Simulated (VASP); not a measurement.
# SiO2 (Cristobalite): structure and properties in VASP, part 4 of 7

What structure does SiO2 (Cristobalite) take at this level, and what are its properties? The start is a cell from a database of measured crystal structures.

VASP 6.6.1; PBE; plane waves and PAW (Si, O).

So far, gap on the k-mesh (eV): step 2 (full relaxation (PBE)) 5.51; step 3 (k-mesh 5×5×3) 5.50.

The database entry behind the starting cell lists a temperature of 340 K, so it need not match the best structure at ambient conditions.

## Step 6: Total and projected DOS (PBE)

A density of states needs more k-points than a total energy; ISMEAR = -5 takes tetrahedra, and LORBIT projects the states on the PAW spheres. The mesh is finer than in the run before.

The input, INCAR:

```
SYSTEM = SiO2
PREC = Accurate
ENCUT = 520
EDIFF = 1E-06
NELM = 100
ISMEAR = -5
SIGMA = 0.05
LREAL = .FALSE.
ALGO = Normal
GGA = PE
NBANDS = 60
LORBIT = 11
LWAVE = .FALSE.
LCHARG = .FALSE.
KPAR = 8
NEDOS = 2001
```

The input, POSCAR:

```
SiO2
1.0
    5.0878797898      0.0000000000      0.0000000000
    0.0000000000      5.0878797898      0.0000000000
    0.0000000000      0.0000000000      7.0989239503
Si O
4 8
Direct
    0.2939156552      0.2939156552      0.0000000000
    0.2060843448      0.7939156552      0.2500000000
    0.7060843448      0.7060843448      0.5000000000
    0.7939156552      0.2060843448      0.7500000000
    0.2413494517      0.0931097110      0.1739663312
    0.4068902890      0.7413494517      0.4239663312
    0.7586505483      0.9068902890      0.6739663312
    0.5931097110      0.2586505483      0.9239663312
    0.7413494517      0.4068902890      0.5760336688
    0.9068902890      0.7586505483      0.3260336688
    0.2586505483      0.5931097110      0.0760336688
    0.0931097110      0.2413494517      0.8260336688
```

The input, KPOINTS:

```
Automatic mesh
0
Gamma
7 7 5
0 0 0
```

Potentials, in the order of the species: Si and O (PBE family, release 64).

Launch:

```console
mpirun -np 8 vasp_std
```

The log of the run:

```text
[... set-up lines as in an earlier step ...]
 entering main loop
       N       E                     dE             d eps       ncg     rms          rms(c)
DAV:   1     0.342659123673E+03    0.34266E+03   -0.31145E+04  3600   0.964E+02
DAV:   2    -0.820529677463E+02   -0.42471E+03   -0.40859E+03  4372   0.247E+02
DAV:   3    -0.107599381959E+03   -0.25546E+02   -0.25346E+02  4504   0.594E+01
DAV:   4    -0.107853337009E+03   -0.25396E+00   -0.25381E+00  4280   0.658E+00
DAV:   5    -0.107856054058E+03   -0.27170E-02   -0.27168E-02  4452   0.658E-01    0.289E+01
DAV:   6    -0.949266894918E+02    0.12929E+02   -0.33028E+01  3932   0.238E+01    0.140E+01
DAV:   7    -0.949428339315E+02   -0.16144E-01   -0.12233E+00  4120   0.381E+00    0.492E+00
DAV:   8    -0.949285098901E+02    0.14324E-01   -0.54456E-02  4364   0.126E+00    0.205E+00
DAV:   9    -0.949390850579E+02   -0.10575E-01   -0.41409E-02  3984   0.946E-01    0.357E-01
DAV:  10    -0.949417874924E+02   -0.27024E-02   -0.27585E-03  3900   0.197E-01    0.923E-02
DAV:  11    -0.949418237484E+02   -0.36256E-04   -0.38938E-04  4360   0.956E-02    0.279E-02
DAV:  12    -0.949418365223E+02   -0.12774E-04   -0.24380E-05  4060   0.185E-02    0.232E-02
DAV:  13    -0.949418400019E+02   -0.34796E-05   -0.62311E-06  3600   0.111E-02    0.360E-03
DAV:  14    -0.949418405201E+02   -0.51812E-06   -0.26915E-07  3380   0.245E-03
   1 F= -.94941841E+02 E0= -.94941841E+02  d E =0.000000E+00
```

Run time: 43 s. Hardware: 8 MPI ranks of AMD EPYC 7R43, shared host; peak memory 3.4 GiB.

OUTCAR, selected parts (step 6):

```text
   k-points           NKPTS =     30   k-points in BZ     NKDIM =     30   number of bands    NBANDS=     60

   NELECT =      64.0000    total number of electrons

 E-fermi :  -0.2859

 k-point     2 :       0.1429    0.0000    0.0000
  band No.  band energies     occupation
    ...
     28      -1.4081      2.00000
     29      -1.0086      2.00000
     30      -0.6233      2.00000
     31      -0.5660      2.00000
     32      -0.3644      2.00000
     33       5.4133      0.00000
     34       8.4027      0.00000
     35       8.4041      0.00000
     36       8.5771      0.00000
     37       8.6096      0.00000
    ...

  Total       -0.0446462     -0.0446462      0.0309494      0.0000000      0.0000000     -0.0000000
  in kB       -0.3892503     -0.3892503      0.2698341      0.0000000      0.0000000     -0.0000000
  external PRESSURE =      -0.1695555 kB  Pullay stress =       0.0000000 kB

 POSITION                                       TOTAL-FORCE (eV/Angst)
 -----------------------------------------------------------------------------------
      1.49541      1.49541      0.00000         0.003804      0.003804      0.000000
      1.04853      4.03935      1.77473        -0.003804      0.003804      0.000000
      3.59247      3.59247      3.54946        -0.003804     -0.003804      0.000000
      4.03935      1.04853      5.32419         0.003804     -0.003804      0.000000
      1.22796      0.47373      1.23497        -0.004254     -0.006494     -0.002344
      2.07021      3.77190      3.00970         0.006494     -0.004254     -0.002344
      3.85992      4.61415      4.78444         0.004254      0.006494     -0.002344
      3.01767      1.31598      6.55917        -0.006494      0.004254     -0.002344
      3.77190      2.07021      4.08922        -0.004254      0.006494      0.002344
      4.61415      3.85992      2.31449         0.006494      0.004254      0.002344
      1.31598      3.01767      0.53976         0.004254     -0.006494      0.002344
      0.47373      1.22796      5.86395        -0.006494     -0.004254      0.002344
 -----------------------------------------------------------------------------------
    total drift:                                0.000000     -0.000000      0.000000

  FREE ENERGIE OF THE ION-ELECTRON SYSTEM (eV)
  ---------------------------------------------------
  free  energy   TOTEN  =       -94.9418405201 eV

  energy  without entropy=      -94.9418405201  energy(sigma->0) =      -94.94184052

[... 10 parts as in an earlier step ...]

[... 6 further parts left out ...]
```

This step gave:

```yaml
irreducible_k_points: 30
free_energy_toten: -94.9418 eV
fermi_energy: -0.2859 eV
pressure: -0.01696 GPa
```

The density of states has structure finer than the step of the table below, so its rows give means over 2 eV, whole bins alone (the curve runs from -12.0 to 9.61 eV). Peaks (eV: height): total -5.3: 21.7, -2.6: 14.5, -2.3: 18.7, -1.8: 19.2; O p -5.3: 13.2, -2.3: 11.4, -1.8: 12.5, -0.4: 9.71; O s 7.9: 0.369, 8.8: 0.647, 9.0: 0.546, 9.4: 0.360; Si p -5.3: 4.76, 8.8: 1.39; Si s -8.3: 0.986, -6.7: 0.469, 9.0: 0.604, 9.4: 0.665.

States under -12.0 eV and over 9.6 eV are left out. Table of density of states by energy, zero at the valence-band top; means over each step; values in states/eV/cell:

| energy (eV) | total | O p | O s | Si p | Si s |
| --- | --- | --- | --- | --- | --- |
| -10 | 0.217 | 0.0973 | 0.00322 | 0.00445 | 0.0776 |
| -8 | 2.07 | 0.989 | 0.0656 | 0.147 | 0.544 |
| -6 | 5.67 | 3.31 | 0.0515 | 1.14 | 0.190 |
| -4 | 0.729 | 0.388 | 0.0157 | 0.0351 | 0.00274 |
| -2 | 10.6 | 6.59 | 0.108 | 0.182 | 0.0356 |
| 0 | 4.65 | 3.34 | 0.0238 | 0.0358 | 0.0143 |
| 2 | 0 | 0 | 0 | 0 | 0 |
| 4 | 0 | 0 | 0 | 0 | 0 |
| 6 | 0.415 | 0.0302 | 0.0676 | 0.00477 | 0.0352 |
| 8 | 2.85 | 0.309 | 0.285 | 0.242 | 0.208 |

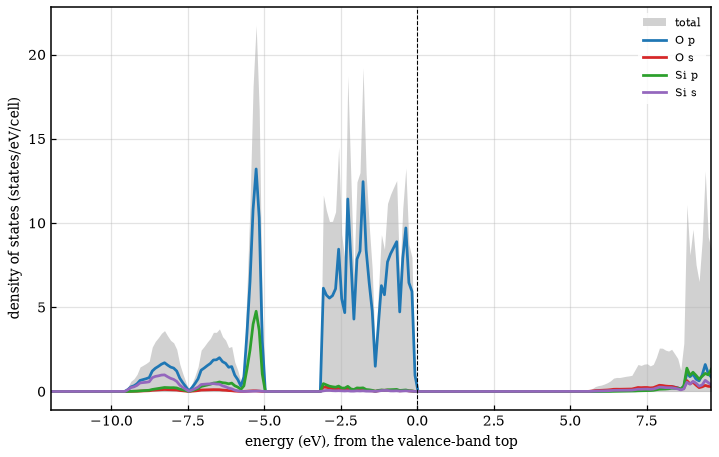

Density of states, plotted against energy.

The gap on this mesh is 5.50 eV. In the top eV of the valence band the largest shares in the PAW spheres are O p 72 %. The rest lies in smaller channels or between the spheres.

(Part 4 of 7 ends here.)

[Lines on the potential files, build, host, timing and source positions are cut from VASP's logs without a mark.]

[Logs are printed without paths, hosts, clocks, repeated set-up lines and the standing remarks that a program may print on its own settings, such as how far it seeks lower states.]

[Hosts, paths, dates, database ids (printed as entryN), source tags and the programs' standing remarks are cut or masked in the printed files.]

[A measured line is paired with the nearest computed mode of its activity, which favours agreement.]

[In band tables of VASP the shares of atoms and orbitals are scaled to a sum of 1 inside the atoms' spheres.]
